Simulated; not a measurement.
# Single-point calculation of VCd2

The run: single-point calculation of VCd2 (Fd-3m, 6 atoms in the cell). Method and program: DFT PBE, scalar-relativistic, plane waves, PAW, spin-polarised.

The structure was made by swapping elements on the sites of another compound; it need not be a known phase. It belongs to a series of runs on one base structure; here: cubic Laves (C15) type (Fd-3m, No. 227). Figures and captions count atoms from 1; the log counts them from 0 in places.

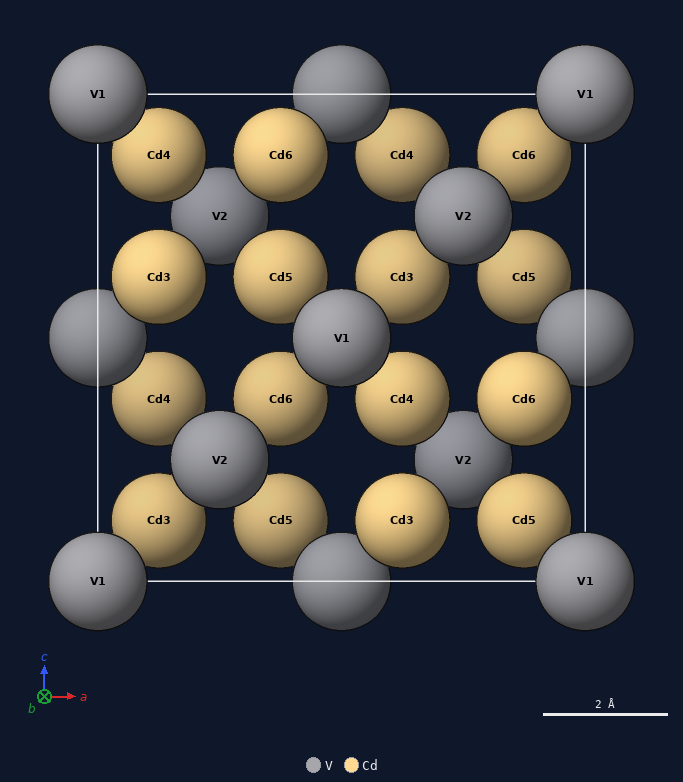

*The structure (spheres-only view of the cell 4 times as large as that of the calculation, set on its symmetry axes, along the b axis; atoms are numbered from 1 in the order of the input).*

Input file:
```yaml
crystal:
  lattice:
    - [0.0, 3.9396330132, 3.9396330132]
    - [3.9396330132, 0.0, 3.9396330132]
    - [3.9396330132, 3.9396330132, 0.0]
  atoms:
    - { symbol: V, position: [0.0, 0.0, 0.0], spin: 2.0 }
    - { symbol: V, position: [0.25, 0.25, 0.25], spin: 2.0 }
    - { symbol: Cd, position: [0.625, 0.625, 0.625] }
    - { symbol: Cd, position: [0.125, 0.625, 0.625] }
    - { symbol: Cd, position: [0.625, 0.625, 0.125] }
    - { symbol: Cd, position: [0.625, 0.125, 0.625] }
basis:
  ecutwfc: 420
kpoints:
  mp_grid: { grid: [4, 4, 4] }
hamiltonian:
  xc: pbe
scf:
  occupations: { method: gaussian, width: 0.1 }
  lower_state_search: "off"
output:
  forces: true
  stress: true
  eigenvalues: true
  populations: true
magnetization:
  spin_polarized: true
```

Run on 1 thread of Arm Neoverse V1, 24 GiB of memory available, shared host.

Launched with:
```bash
dft run input.yaml --threads 1 --pin off --max-ram 2560MiB --backend cpu --events-out ev --progress --plain --runs-dir out
```

Output:
```
Engine: dft, aarch64-unknown-linux-gnu
Pseudopotentials: kind: paw
Pseudopotential: V, paw, valence charge 13, recommended cutoff 420 eV (normal), V.paw
Pseudopotential: Cd, paw, valence charge 20, recommended cutoff 420 eV (normal), Cd.paw
Functional definition: PBE
  parameter kappa = 0.804
  parameter beta = 0.06672455060314922
  exchange = pbe_x(kappa = kappa, mu = beta*pi^2/3)
  correlation = pbe_c(beta = beta)
Crystal: 6 atoms, lattice volume = 122.292 Å³
Basis set: ecut = 420 eV, 2421 PW (Γ), exchange–correlation on 80×80×80 points (8 copies of the dense FFT grid, shifted against one another)
Bands: 66, of which v1, the nominal top of the filled ones, is band 53 counted from 1 (52 counted from 0)
Symmetry: 48 space group operations
Space group: Fd-3m (ITA 227), of the structure as read, at distance tolerance 5.0e-5 Å
Magnetic group: BNS 227.128 (UNI 1630), of the structure as read, at distance tolerance 5.0e-5 Å
k-points: 8 of 64
Non-local potential: V, projectors of the file, l = 0: 3, l = 1: 2, l = 2: 3, l = 3: 1
Non-local potential: Cd, projectors of the file, l = 0: 3, l = 1: 2, l = 2: 2, l = 3: 1
PAW form: soft (Blöchl's): semilocal exchange-correlation on the pseudo side does not see the compensation charge
PAW one-centre angular grid: V, 590 points (default); XC on 64 Gauss nodes
PAW one-centre angular grid: Cd, 590 points (default); XC on 64 Gauss nodes
Initial density: superposition of atomic densities (chi_scale 0.1, normalization cell)
Starting moments: Σ|m| = 4 μB on 2 of 6 sites
Initial wavefunctions: pseudopotential atomic-orbital guess
Functional: x = pbe(κ = 0.804, μ = 0.2195149727645171), c = pbe(β = 0.06672455060314922)
SCF iter   1: F=—  HF=-38841.026323 eV  |F-HF|=—  |Δ(HF+E_count)|=         —  Δρ=7.88e-2 (↑7.88e-2 ↓2.58e-2)  dr2=1.71e1  dr2_m=1.79e0  M=6.796 μB ∫|m|=6.869 μB  β_m=1.00  ethr=3.10e-3  ⟨swp⟩=5.0  Hψ=3134  notcnv=0  defer=3
preconditioner: auto → Kerker (q_TF=auto, 2.664 Å⁻¹)  [metal: Δε(μ)=0.040 eV  Ē_g=8.499 eV  σ=0.100 eV  W_gap=0.22  n_scr=50 (ndim 8)  ℏωp=25.6 eV  f_vac=0.000  D(μ)=8.47/eV (n_scr^D=88)]
spin=Collinear: Kerker preconditioning applied to the charge; magnetization (m = ρ↑ − ρ↓) channel mixes plain (no charge-response kernel on spin).
SCF iter   2: F=—  HF=-38839.636405 eV  |F-HF|=—  |Δ(HF+E_count)|=    1.39e0  Δρ=1.65e-2 (↑1.65e-2 ↓1.50e-2)  dr2=2.75e0  dr2_m=4.14e-2  M=6.909 μB ∫|m|=7.016 μB  β_m=1.00  ethr=3.10e-3  ⟨swp⟩=2.4  Hψ=1718  notcnv=0  defer=69
SCF iter   3: F=—  HF=-38839.540689 eV  |F-HF|=—  |Δ(HF+E_count)|=   9.57e-2  Δρ=1.20e-2 (↑1.20e-2 ↓8.09e-3)  dr2=8.67e-1  dr2_m=2.30e-2  M=6.752 μB ∫|m|=6.886 μB  β_m=0.30  ethr=2.60e-3  ⟨swp⟩=2.1  Hψ=1316  notcnv=0  defer=71
SCF iter   4: F=—  HF=-38839.372645 eV  |F-HF|=—  |Δ(HF+E_count)|=   1.68e-1  Δρ=6.74e-3 (↑6.74e-3 ↓5.40e-3)  dr2=7.99e-2  dr2_m=1.70e-2  M=6.617 μB ∫|m|=6.759 μB  β_m=0.30  ethr=8.17e-4  ⟨swp⟩=2.2  Hψ=1701  notcnv=0  defer=71
SCF iter   5: F=—  HF=-38839.397552 eV  |F-HF|=—  |Δ(HF+E_count)|=   2.49e-2  Δρ=3.24e-3 (↑3.24e-3 ↓2.60e-3)  dr2=8.56e-3  dr2_m=7.66e-3  M=6.618 μB ∫|m|=6.763 μB  β_m=0.30  ethr=7.54e-5  ⟨swp⟩=2.4  Hψ=2119  notcnv=0  defer=71
SCF iter   6: F=—  HF=-38839.414191 eV  |F-HF|=—  |Δ(HF+E_count)|=   1.66e-2  Δρ=1.82e-3 (↑1.82e-3 ↓1.79e-3)  dr2=2.47e-3  dr2_m=2.71e-3  M=6.646 μB ∫|m|=6.791 μB  β_m=1.00  ethr=8.08e-6  ⟨swp⟩=1.8  Hψ=1128  notcnv=0  defer=71
SCF iter   7: F=—  HF=-38839.427622 eV  |F-HF|=—  |Δ(HF+E_count)|=   1.34e-2  Δρ=5.42e-4 (↑5.42e-4 ↓3.66e-4)  dr2=1.96e-4  dr2_m=1.29e-4  M=6.681 μB ∫|m|=6.831 μB  β_m=1.00  ethr=2.33e-6  ⟨swp⟩=2.0  Hψ=1790  notcnv=0  defer=71
SCF iter   8: F=—  HF=-38839.430704 eV  |F-HF|=—  |Δ(HF+E_count)|=   3.08e-3  Δρ=1.45e-3 (↑1.45e-3 ↓3.66e-4)  dr2=2.87e-3  dr2_m=7.94e-4  M=6.736 μB ∫|m|=6.885 μB  β_m=1.00  ethr=1.85e-7  ⟨swp⟩=2.1  Hψ=1689  notcnv=0  defer=71
SCF iter   9: F=—  HF=-38839.432044 eV  |F-HF|=—  |Δ(HF+E_count)|=   1.34e-3  Δρ=2.90e-3 (↑2.90e-3 ↓4.33e-4)  dr2=1.30e-2  dr2_m=2.68e-3  M=6.649 μB ∫|m|=6.806 μB  β_m=0.30  ethr=1.85e-7  ⟨swp⟩=2.6  Hψ=1722  notcnv=0  defer=71
SCF iter  10: F=—  HF=-38839.432269 eV  |F-HF|=—  |Δ(HF+E_count)|=   2.25e-4  Δρ=1.32e-4 (↑1.27e-4 ↓1.32e-4)  dr2=4.03e-5  dr2_m=8.64e-6  M=6.714 μB ∫|m|=6.866 μB  β_m=1.00  ethr=1.85e-7  ⟨swp⟩=2.1  Hψ=1690  notcnv=0  defer=71
SCF iter  11: F=—  HF=-38839.433003 eV  |F-HF|=—  |Δ(HF+E_count)|=   7.34e-4  Δρ=1.33e-4 (↑9.59e-5 ↓1.33e-4)  dr2=1.77e-5  dr2_m=9.80e-6  M=6.721 μB ∫|m|=6.872 μB  β_m=1.00  ethr=3.81e-8  ⟨swp⟩=2.0  Hψ=1489  notcnv=0  defer=70
SCF iter  12: F=—  HF=-38839.433397 eV  |F-HF|=—  |Δ(HF+E_count)|=   3.94e-4  Δρ=3.81e-4 (↑3.81e-4 ↓1.15e-4)  dr2=3.90e-4  dr2_m=2.76e-5  M=6.714 μB ∫|m|=6.866 μB  β_m=0.30  ethr=1.67e-8  ⟨swp⟩=2.0  Hψ=1687  notcnv=0  defer=70
SCF iter  13: F=—  HF=-38839.433574 eV  |F-HF|=—  |Δ(HF+E_count)|=   1.76e-4  Δρ=3.11e-4 (↑3.11e-4 ↓1.26e-4)  dr2=6.21e-5  dr2_m=5.21e-5  M=6.732 μB ∫|m|=6.883 μB  β_m=1.00  ethr=1.67e-8  ⟨swp⟩=2.0  Hψ=1687  notcnv=0  defer=70
SCF iter  14: F=—  HF=-38839.433649 eV  |F-HF|=—  |Δ(HF+E_count)|=   7.52e-5  Δρ=1.74e-4 (↑1.74e-4 ↓3.72e-5)  dr2=6.23e-5  dr2_m=6.94e-6  M=6.737 μB ∫|m|=6.888 μB  β_m=1.00  ethr=1.67e-8  ⟨swp⟩=2.0  Hψ=1082  notcnv=0  defer=70
SCF iter  15: F=—  HF=-38839.433722 eV  |F-HF|=—  |Δ(HF+E_count)|=   7.27e-5  Δρ=9.81e-5 (↑9.81e-5 ↓4.28e-5)  dr2=6.77e-6  dr2_m=5.34e-6  M=6.734 μB ∫|m|=6.885 μB  β_m=0.30  ethr=1.67e-8  ⟨swp⟩=2.0  Hψ=1559  notcnv=0  defer=70
Mixer restart at iter 15: flushing history
spin-set hold released at iteration 15 (site moments contracting): the magnetisation degrees of freedom join the quasi-Newton model from the next iteration; the mixer history was flushed
SCF iter  16: F=—  HF=-38839.433769 eV  |F-HF|=—  |Δ(HF+E_count)|=   4.75e-5  Δρ=3.89e-5 (↑3.89e-5 ↓1.96e-5)  dr2=2.77e-6  dr2_m=3.56e-7  M=6.737 μB ∫|m|=6.888 μB  β_m=0.65  ethr=6.39e-9  ⟨swp⟩=2.0  Hψ=1201  notcnv=0  defer=70
SCF iter  17: F=—  HF=-38839.433814 eV  |F-HF|=—  |Δ(HF+E_count)|=   4.53e-5  Δρ=4.27e-5 (↑4.27e-5 ↓1.19e-5)  dr2=1.06e-6  dr2_m=7.19e-7  M=6.738 μB ∫|m|=6.889 μB  β_m=0.82  ethr=2.61e-9  ⟨swp⟩=2.0  Hψ=1687  notcnv=0  defer=70
SCF iter  18: F=—  HF=-38839.433823 eV  |F-HF|=—  |Δ(HF+E_count)|=   9.16e-6  Δρ=5.32e-5 (↑5.32e-5 ↓1.19e-5)  dr2=3.20e-6  dr2_m=1.06e-6  M=6.741 μB ∫|m|=6.891 μB  β_m=0.91  ethr=1.00e-9  ⟨swp⟩=2.0  Hψ=1685  notcnv=0  defer=70
SCF iter  19: F=—  HF=-38839.433824 eV  |F-HF|=—  |Δ(HF+E_count)|=   5.97e-8  Δρ=1.71e-5 (↑1.71e-5 ↓3.02e-6)  dr2=4.32e-7  dr2_m=8.71e-8  M=6.740 μB ∫|m|=6.890 μB  β_m=0.96  ethr=1.00e-9  ⟨swp⟩=2.0  Hψ=1687  notcnv=0  defer=70
SCF iter  20: F=-38839.433823 eV  HF=-38839.433823 eV  |F-HF|=3.50e-8  |Δ(HF+E_count)|=   2.41e-8  Δρ=4.94e-6 (↑4.94e-6 ↓9.21e-7)  dr2=3.64e-8  dr2_m=6.51e-9  M=6.740 μB ∫|m|=6.890 μB  ethr=9.43e-11  ⟨swp⟩=7.8  Hψ=3953  notcnv=0
SCF 1 converged in 20 iterations: F = -38839.433823 eV  dr2 = 3.64e-8
  greatest PAW one-centre occupation: 1.000 electrons in one spin orbital (limit 2), on the Cd atom at site 5 (counted from 0), in its partial waves of l = 0
```

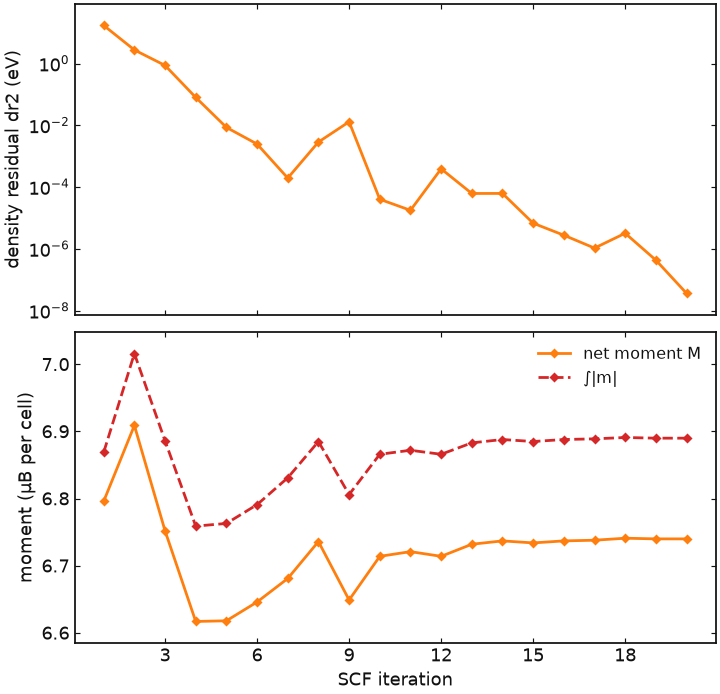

*Convergence of the self-consistent field: density residual dr2 and magnetic moment against the SCF iteration.*

The residual falls unevenly and jumps up by a factor of two or more 4 times on the way down. The net moment goes from 6.8 to 6.7 μB per cell.

```
SCF converged after 20 iterations
Magnetization: 6.7401 μB (56.3701 up, 49.6299 down)
Absolute magnetization: 6.8934 μB (∫|ρ↑−ρ↓|, with the PAW one-centre terms)
Spin contamination: 0.1417 ħ² per cell (⟨S²⟩ above its minimum at these occupations)
Per-site moments (μB) at R_I (Å): [(2.977763631666819, 1.347460590762171), (2.9777636316668197, 1.3474605907621713), (0.004683420775705831, 1.149118252845796), (0.0046834207757059905, 1.149118252845796), (0.004683420775706332, 1.149118252845796), (0.004683420775705949, 1.149118252845796)]
Free energy (F): -38839.433823 eV
Harris-Foulkes:  -38839.433823 eV  (|F-HF|=3.50e-8)
Internal energy: -38839.392284 eV  (E = F + TS)
E sigma→0 (E₀):  -38839.413054 eV
Entropy (-TS):   -0.041539 eV (-6.923 meV/atom)
Fermi energy:    14.069206 eV
--- Per-component energies (eV) ---
  E_band       = -1993.803435
  E_kinetic    = 2684.453944
  E_local      = -14954.153719  (includes V_loc(G=0)·N_el)
  E_nonlocal   = 47.811075
  E_hartree    = 6998.210884
  E_xc         = -966.588737
  E_vxc        = -1215.754495  (∫ρ·V_xc dr)
  E_paw        = -18557.419376  (= ΣΔE_a)
  E_vpaw       = -2552.593106  (= ΣTr[D̂ρ^β])
  E_aug_tail   = 0.000578  (compensation charges beyond the density's cutoff)
  E_ewald      = -14091.706934
  E_smearing   = -0.041539  (= −TS)
  E_closure    = -0.000000  (closes the sum)
  Σ components = -38839.433823   (vs F -38839.433823, Δ=0.00e0)
--- Forces (eV/Å), atoms counted from 1 ---
  atom   1  V     -0.00000000     0.00000000     0.00000000
  atom   2  V     -0.00000000     0.00000000     0.00000000
  atom   3  Cd     0.00000000    -0.00000000     0.00000000
  atom   4  Cd     0.00000000    -0.00000000    -0.00000000
  atom   5  Cd     0.00000000    -0.00000000     0.00000000
  atom   6  Cd     0.00000000     0.00000000    -0.00000000
  max |Σ_I F_I| component: 7.40e-17 eV/Å
--- Stress (GPa, compression-positive) ---
        1.342172      -0.000000       0.000000
       -0.000000       1.342172      -0.000000
        0.000000      -0.000000       1.342172
  P = ⅓ Tr σ = 1.3422 GPa (13.422 kbar)
--- Band table (eV; the first three rows and the last of 16) ---
  k-point 0 ↑: bands = ["-89.1419", "-89.1303", "-89.1303", "-89.1303", "-50.9787", "-50.9736", "-50.3295", "-50.2315", "-50.2315", "-50.2315", "-50.1659", "-50.1659", "-50.1426", "-50.1426", "-50.1426", "-50.1218", "-50.1218", "-50.1218", "-24.8592", "-24.8592", "-24.8592", "-24.8382", "-24.8382", "-24.8382", "2.9925", "3.8591", "3.8591", "3.8591", "4.1300", "4.1300", "4.5929", "4.5929", "4.5929", "5.3932", "5.3932", "5.3932", "5.4504", "5.4504", "5.4853", "5.4853", "5.4853", "5.5080", "6.1412", "6.1412", "6.1412", "11.9093", "12.0851", "12.0851", "12.0851", "12.1973", "12.1973", "12.6622", "12.6622", "12.6622", "14.0182", "14.0182", "15.5841", "15.5841", "15.5841", "15.6784", "16.0173", "16.0173", "16.0173", "17.9097", "17.9097", "17.9097"]
  k-point 1 ↑: bands = ["-89.1407", "-89.1315", "-89.1303", "-89.1303", "-50.9782", "-50.9742", "-50.3177", "-50.2357", "-50.2283", "-50.2283", "-50.1630", "-50.1630", "-50.1503", "-50.1437", "-50.1437", "-50.1268", "-50.1268", "-50.1218", "-24.8600", "-24.8600", "-24.8583", "-24.8391", "-24.8373", "-24.8373", "3.2066", "3.9274", "3.9902", "3.9902", "4.2632", "4.2632", "4.5897", "4.6973", "4.6973", "5.1816", "5.2582", "5.2582", "5.3883", "5.4214", "5.4214", "5.4707", "5.4707", "5.8059", "5.8059", "5.9662", "6.1411", "9.8331", "11.8210", "11.9479", "11.9479", "12.3885", "12.3885", "12.8150", "12.8150", "13.3563", "13.9866", "13.9866", "14.3949", "15.1059", "15.1059", "16.1307", "16.1307", "16.3396", "17.1175", "17.2402", "17.2402", "19.0932"]
  k-point 2 ↑: bands = ["-89.1390", "-89.1332", "-89.1303", "-89.1303", "-50.9775", "-50.9749", "-50.3029", "-50.2429", "-50.2250", "-50.2250", "-50.1582", "-50.1575", "-50.1575", "-50.1473", "-50.1473", "-50.1320", "-50.1320", "-50.1218", "-24.8608", "-24.8608", "-24.8575", "-24.8400", "-24.8365", "-24.8365", "3.4386", "4.0683", "4.0683", "4.1374", "4.5852", "4.6964", "4.6964", "4.7168", "4.8158", "4.8158", "5.0253", "5.0253", "5.2262", "5.2262", "5.3833", "5.4392", "5.4392", "5.4970", "5.4970", "6.1411", "7.0973", "7.8124", "11.8432", "11.8432", "11.8569", "12.7277", "12.7277", "12.8623", "12.8623", "12.9964", "13.9619", "13.9619", "14.2082", "14.5657", "14.5657", "15.7288", "15.7288", "16.5404", "18.9047", "19.4371", "19.4371", "19.4930"]
  k-point 7 ↓: bands = ["-89.1163", "-89.1163", "-89.1104", "-89.1104", "-50.2599", "-50.2599", "-50.2037", "-50.2037", "-50.1414", "-50.1414", "-50.1313", "-50.1313", "-50.1188", "-50.1188", "-50.1113", "-50.1113", "-48.2919", "-48.2919", "-22.1969", "-22.1969", "-22.1822", "-22.1822", "-22.1675", "-22.1675", "4.0285", "4.0285", "4.1737", "4.1737", "4.6127", "4.6127", "4.6310", "4.6310", "4.9237", "4.9237", "5.0137", "5.0137", "5.1561", "5.1561", "5.3598", "5.3598", "5.4467", "5.4467", "5.5838", "5.5838", "8.1838", "8.1838", "10.4424", "10.4424", "14.3275", "14.3275", "14.3984", "14.3984", "15.5002", "15.5002", "16.1200", "16.1200", "16.2461", "16.2461", "17.1199", "17.1199", "17.9909", "17.9909", "20.3264", "20.3264", "20.8273", "20.8273"]
--- Löwdin populations: 6 sites ---
  site symbol       q [e]    m [muB]
     0      V     13.0479     3.3545
     1      V     13.0479     3.3545
     2     Cd     19.3289    -0.0370
     3     Cd     19.3289    -0.0370
     4     Cd     19.3289    -0.0370
     5     Cd     19.3289    -0.0370
  spilling = 0.024421 (of n_electrons = 106.000000)
```

File populations.tsv:
```
# site	symbol	l	j	q_up	q_dn
# orbitals = lowdin
# n_electrons = 106.000000
# spilling = 0.024421
0	V	0_3S	-	0.999328	0.999355
0	V	0_4S	-	0.550487	0.485662
0	V	1_3P	-	2.999693	2.999216
0	V	2_3D	-	3.651710	0.362467
1	V	0_3S	-	0.999328	0.999355
1	V	0_4S	-	0.550487	0.485662
1	V	1_3P	-	2.999693	2.999216
1	V	2_3D	-	3.651710	0.362467
2	Cd	0_4S	-	0.998546	0.998510
2	Cd	0_5S	-	0.664821	0.708493
2	Cd	1_4P	-	2.999553	2.999314
2	Cd	2_4D	-	4.983036	4.976614
3	Cd	0_4S	-	0.998546	0.998510
3	Cd	0_5S	-	0.664821	0.708493
3	Cd	1_4P	-	2.999553	2.999314
3	Cd	2_4D	-	4.983036	4.976614
4	Cd	0_4S	-	0.998546	0.998510
4	Cd	0_5S	-	0.664821	0.708493
4	Cd	1_4P	-	2.999553	2.999314
4	Cd	2_4D	-	4.983036	4.976614
5	Cd	0_4S	-	0.998546	0.998510
5	Cd	0_5S	-	0.664821	0.708493
5	Cd	1_4P	-	2.999553	2.999314
5	Cd	2_4D	-	4.983036	4.976614
```

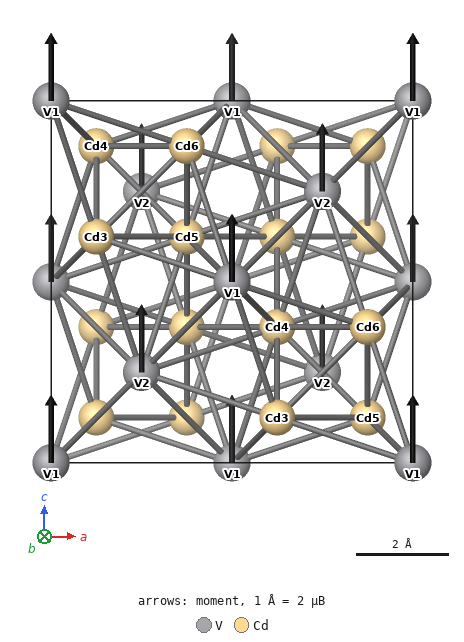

*Magnetic moments of the sites as black arrows (ball-and-stick view of the cell 4 times as large as that of the calculation, set on its symmetry axes, along the b axis; atoms are numbered from 1 in the order of the input); small moments hardly show. The run is collinear, so the axis drawn is arbitrary.*

Site moments: V1, V2 (2.98 μB). They are counted near the atoms and needn't add up to the moment of the cell.

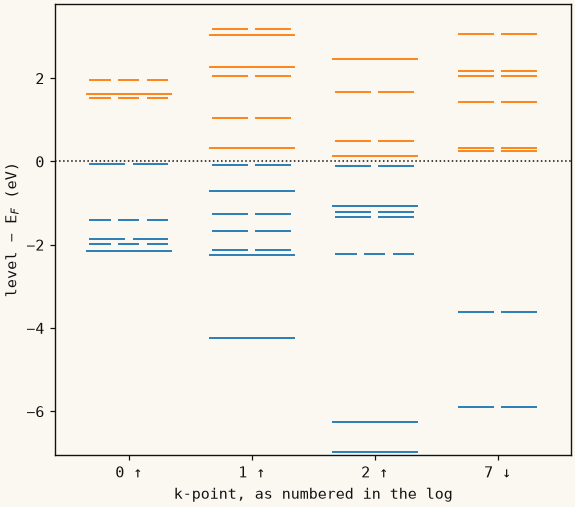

*Kohn–Sham levels near the Fermi level (dotted) at the few k-points that the log prints; levels within 0.02 eV of each other stand side by side.*

The system is metallic on the full mesh.

Summary:

- outcome: converged
- space group (tolerance 0.01 Å): Fd-3m (227)
- electrons treated: 106
- free energy: −38839.4338 eV
- Fermi energy: 14.069 eV
- gap on the k-point mesh: none (metallic)
- net moment of the cell: 6.74 μB
- integrated absolute moment: 6.89 μB
- pressure: 1.34 GPa
- largest force (length of the vector): under 0.001 eV/Å
- wall time: 16 s
- peak memory: 0.45 GiB
